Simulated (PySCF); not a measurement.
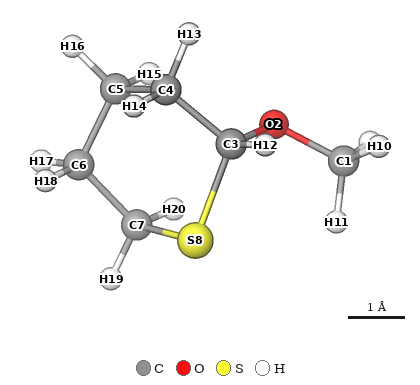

**Figure 1.** The structure as given in the input (ball-and-stick view, seen at a tilt; atoms are numbered from 1 in the order of the input). Bond lengths as drawn: C–C 1.52 to 1.53 Å, C–H 1.09 to 1.10 Å, C–O 1.39 to 1.41 Å and C–S 1.82 to 1.85 Å.

**Geometry relaxation of C$_{6}$H$_{12}$OS**

The run: geometry relaxation of C$_{6}$H$_{12}$OS. Method and program: PBE0-D3(BJ)/def2-SVP geometry optimisation from a GFN2-xTB Hessian, gas phase (PySCF 2.14.0).

The input:
```
{"job": {"kind": "geom", "xc": "PBE0", "basis": "def2-SVP", "d3": "d3bj", "grid": 1, "maxiter": 40}, "charge": 0, "multiplicity": 1}
C      2.706165    -0.440437    -0.412071
O      1.465121     0.193617    -0.607212
C      0.798912     0.518184     0.567089
C     -0.361900     1.457485     0.263054
C     -1.362511     0.842861    -0.713551
C     -2.023473    -0.407811    -0.139147
C     -1.001143    -1.497572     0.129900
S      0.168419    -0.988219     1.427517
H      3.096713    -0.666835    -1.401803
H      3.402467     0.218472     0.119724
H      2.587873    -1.366001     0.161762
H      1.481741     0.974002     1.299785
H      0.048715     2.374655    -0.164985
H     -0.856281     1.703583     1.204790
H     -0.838806     0.587351    -1.636529
H     -2.128557     1.584110    -0.948734
H     -2.764980    -0.787631    -0.846757
H     -2.538156    -0.159081     0.792223
H     -1.468793    -2.409634     0.497498
H     -0.416674    -1.720420    -0.763664
```

The first line tells a small driver script what to run in PySCF; the rest is the geometry in Å.

Hardware: 1 CPU thread, shared host.

Command:
```bash
OMP_NUM_THREADS=1 python <driver script> task.json out
```

Output:
```
step      E/eV     max force
  0    -19277.61381   0.6923
  1    -19277.66287   0.2594
  2    -19277.66422   0.1190
  3    -19277.66665   0.0741
  4    -19277.66796   0.0324
  5    -19277.66819   0.0186
```

Trajectory as extended XYZ (Å, eV, eV/Å), 5 of the 6 frames kept, from step=0 to step=5:
```
20
Properties=species:S:1:pos:R:3:forces:R:3 step=0 energy=-19277.61381
C     2.7062   -0.4404   -0.4121   -0.5760   0.2360  -0.1130
O     1.4651    0.1936   -0.6072    0.1120   0.1660   0.0420
C     0.7989    0.5182    0.5671   -0.3640  -0.2730   0.0430
C    -0.3619    1.4575    0.2631    0.2370  -0.4390  -0.4800
C    -1.3625    0.8429   -0.7136   -0.0490  -0.1030   0.6530
C    -2.0235   -0.4078   -0.1391    0.4710   0.0120  -0.3740
C    -1.0011   -1.4976    0.1299    0.0140   0.5160   0.4210
S     0.1684   -0.9882    1.4275    0.1390  -0.1090   0.1600
H     3.0967   -0.6668   -1.4018    0.2200  -0.0900  -0.2830
H     3.4025    0.2185    0.1197    0.2560   0.1750   0.1370
H     2.5879   -1.3660    0.1618   -0.0310  -0.2530   0.1520
H     1.4817    0.9740    1.2998    0.1510   0.1060   0.1580
H     0.0487    2.3747   -0.1650    0.1420   0.3290  -0.0990
H    -0.8563    1.7036    1.2048   -0.0790   0.1230   0.2690
H    -0.8388    0.5874   -1.6365    0.1100  -0.0160  -0.3440
H    -2.1286    1.5841   -0.9487   -0.2060   0.2320  -0.1550
H    -2.7650   -0.7876   -0.8468   -0.2970  -0.1000  -0.2020
H    -2.5382   -0.1591    0.7922   -0.2280   0.0260   0.2640
H    -1.4688   -2.4096    0.4975   -0.1110  -0.3600   0.0740
H    -0.4167   -1.7204   -0.7637    0.0900  -0.1780  -0.3220
20
Properties=species:S:1:pos:R:3:forces:R:3 step=1 energy=-19277.66287
C     2.7002   -0.4236   -0.4270    0.1670  -0.0700   0.0450
O     1.4935    0.2645   -0.5922    0.0470  -0.1300   0.1070
C     0.7995    0.5179    0.5887    0.0820   0.1260  -0.0490
C    -0.3432    1.4599    0.2456   -0.0720   0.0650   0.1640
C    -1.3699    0.8454   -0.6990    0.0320   0.0150  -0.1430
C    -2.0179   -0.4220   -0.1539   -0.1050   0.0150   0.1210
C    -1.0063   -1.5087    0.1700    0.0820  -0.1450  -0.1510
S     0.2012   -1.0031    1.4322   -0.0480   0.0620  -0.0460
H     3.1394   -0.5661   -1.4290   -0.0530   0.0200   0.1580
H     3.4165    0.1571    0.2013   -0.1570  -0.1450  -0.1470
H     2.5418   -1.4146    0.0526    0.0260   0.2300  -0.1040
H     1.4690    0.9814    1.3446   -0.0520  -0.0290  -0.0510
H     0.0949    2.3625   -0.2169   -0.0200  -0.0720   0.0430
H    -0.8259    1.7707    1.1895    0.0430  -0.0290  -0.0840
H    -0.8700    0.6160   -1.6580   -0.0410   0.0210   0.0740
H    -2.1486    1.5939   -0.9217    0.0270  -0.0310   0.0050
H    -2.7401   -0.8143   -0.8932    0.0400   0.0160   0.0480
H    -2.5934   -0.1857    0.7617    0.0460  -0.0200  -0.0850
H    -1.4933   -2.4118    0.5738    0.0290   0.0700  -0.0320
H    -0.4524   -1.8087   -0.7402   -0.0750   0.0310   0.1270
20
Properties=species:S:1:pos:R:3:forces:R:3 step=2 energy=-19277.66422
C     2.7043   -0.4197   -0.4238    0.0330   0.0290   0.0100
O     1.4797    0.2328   -0.5884   -0.0280  -0.0090  -0.0210
C     0.7963    0.5067    0.5922    0.0580   0.0450  -0.0120
C    -0.3435    1.4547    0.2589   -0.0320   0.0570   0.0790
C    -1.3695    0.8535   -0.6952    0.0130   0.0020  -0.1160
C    -2.0193   -0.4202   -0.1641   -0.0870   0.0140   0.0800
C    -1.0068   -1.5083    0.1553    0.0140  -0.0880  -0.0720
S     0.1840   -1.0100    1.4353   -0.0180   0.0310  -0.0100
H     3.0864   -0.6793   -1.4194   -0.0150   0.0060  -0.0370
H     3.4449    0.2305    0.0790    0.0190   0.0230   0.0310
H     2.5878   -1.3388    0.1736   -0.0120  -0.0820   0.0220
H     1.4721    0.9658    1.3427   -0.0290  -0.0100  -0.0180
H     0.0965    2.3625   -0.1894   -0.0170  -0.0450   0.0160
H    -0.8257    1.7530    1.2050    0.0200  -0.0150  -0.0390
H    -0.8689    0.6346   -1.6558   -0.0310   0.0140   0.0660
H    -2.1470    1.6053   -0.9114    0.0300  -0.0340   0.0130
H    -2.7381   -0.8068   -0.9097    0.0430   0.0170   0.0410
H    -2.5996   -0.1933    0.7502    0.0430  -0.0140  -0.0690
H    -1.4948   -2.4165    0.5434    0.0150   0.0450  -0.0130
H    -0.4439   -1.7956   -0.7495   -0.0220   0.0140   0.0480
20
Properties=species:S:1:pos:R:3:forces:R:3 step=4 energy=-19277.66796
C     2.6976   -0.4310   -0.4257   -0.0090  -0.0110  -0.0020
O     1.4848    0.2460   -0.5905    0.0070   0.0080   0.0070
C     0.7990    0.5223    0.5873   -0.0170  -0.0160   0.0030
C    -0.3484    1.4616    0.2539    0.0100  -0.0160  -0.0230
C    -1.3682    0.8485   -0.7006   -0.0040  -0.0010   0.0320
C    -2.0154   -0.4213   -0.1564    0.0230  -0.0050  -0.0200
C    -0.9986   -1.5063    0.1610   -0.0010   0.0240   0.0150
S     0.1903   -0.9926    1.4376    0.0060  -0.0090   0.0030
H     3.1137   -0.6093   -1.4267    0.0060   0.0020   0.0160
H     3.4206    0.1697    0.1608   -0.0100  -0.0140  -0.0080
H     2.5504   -1.3980    0.0898    0.0040   0.0290  -0.0140
H     1.4707    0.9859    1.3369    0.0080   0.0030   0.0060
H     0.0842    2.3696   -0.1968    0.0040   0.0120  -0.0050
H    -0.8319    1.7566    1.1981   -0.0050   0.0050   0.0120
H    -0.8639    0.6226   -1.6541    0.0080  -0.0030  -0.0180
H    -2.1470    1.5942   -0.9245   -0.0080   0.0090  -0.0040
H    -2.7366   -0.8126   -0.8939   -0.0100  -0.0040  -0.0090
H    -2.5872   -0.1890    0.7579   -0.0100   0.0030   0.0160
H    -1.4823   -2.4116    0.5565   -0.0030  -0.0100   0.0030
H    -0.4370   -1.7946   -0.7418    0.0030  -0.0040  -0.0090
20
Properties=species:S:1:pos:R:3:forces:R:3 step=5 energy=-19277.66819
C     2.6976   -0.4304   -0.4260    0.0080   0.0020   0.0020
O     1.4866    0.2496   -0.5906    0.0060  -0.0070   0.0070
C     0.7992    0.5220    0.5874    0.0040   0.0050  -0.0020
C    -0.3475    1.4615    0.2523   -0.0040   0.0030   0.0070
C    -1.3690    0.8483   -0.7000    0.0020   0.0010  -0.0050
C    -2.0154   -0.4218   -0.1561   -0.0030   0.0010   0.0030
C    -0.9991   -1.5066    0.1624    0.0030  -0.0060  -0.0040
S     0.1927   -0.9940    1.4365   -0.0030   0.0030  -0.0030
H     3.1194   -0.6018   -1.4258   -0.0030   0.0020   0.0110
H     3.4190    0.1648    0.1684   -0.0110  -0.0120  -0.0090
H     2.5473   -1.4001    0.0822    0.0020   0.0130  -0.0090
H     1.4703    0.9858    1.3381   -0.0020  -0.0020  -0.0020
H     0.0864    2.3683   -0.2008   -0.0010  -0.0030   0.0030
H    -0.8302    1.7599    1.1965    0.0020  -0.0020  -0.0040
H    -0.8663    0.6227   -1.6553   -0.0010   0.0000   0.0030
H    -2.1483    1.5944   -0.9229    0.0010  -0.0010   0.0000
H    -2.7366   -0.8136   -0.8939    0.0000   0.0000   0.0000
H    -2.5885   -0.1896    0.7583    0.0020  -0.0010  -0.0010
H    -1.4832   -2.4113    0.5597    0.0010   0.0020  -0.0020
H    -0.4395   -1.7976   -0.7414   -0.0020   0.0020   0.0040
```

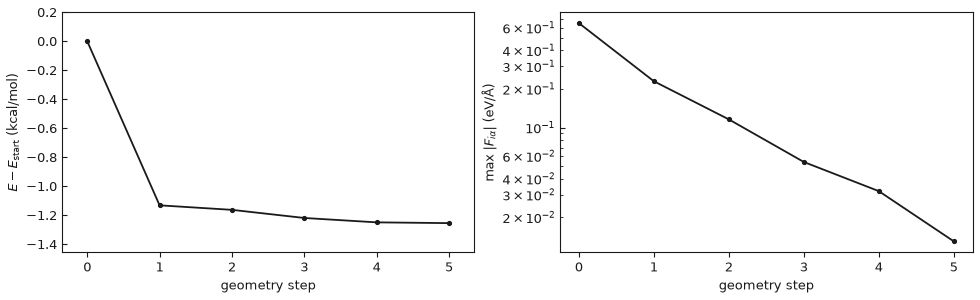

**Figure 2.** Progress of the relaxation, step by step (steps are counted from 0).

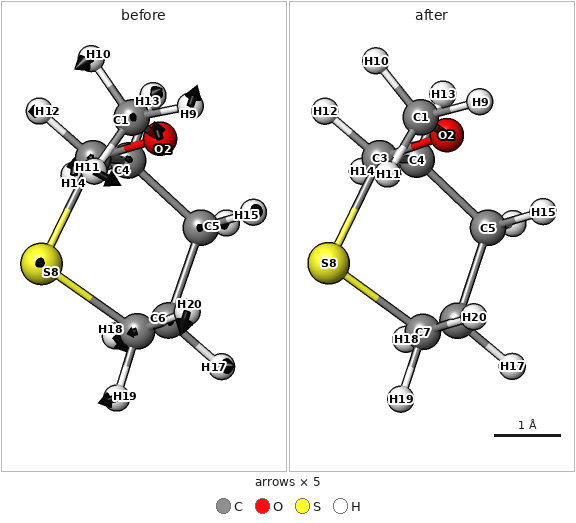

**Figure 3.** Before (left) and after (right) the relaxation, at one scale (ball-and-stick view, seen at an oblique angle). The black arrows give the displacements, magnified 5 times. H11 moves most after the best rigid fit: 0.096 Å. Largest moves by element: H 0.096 Å, O 0.062 Å, C 0.034 Å, S 0.027 Å. Among the contacts that change: C1–H10 1.096 → 1.108 Å, C1–H9 1.088 → 1.099 Å, C1–O2 1.407 → 1.399 Å, C3–S8 1.846 → 1.840 Å. Among the angles that change: O2–C3–C4 109.9° → 107.9°, H19–C7–H20 109.6° → 107.6°. Over 5 geometry steps the energy falls by 1.25 kcal/mol. The largest force component goes from 0.65 to 0.013 eV/Å. (Atoms are counted from 1 in the order of the input.)

Key numbers:

```csv
quantity,value
outcome,converged
total energy,−708.441245 hartree
wall time,86 s
peak memory,0.74 GiB
```

Hardware used: one thread of Arm Neoverse V2. The machine was shared with other jobs.
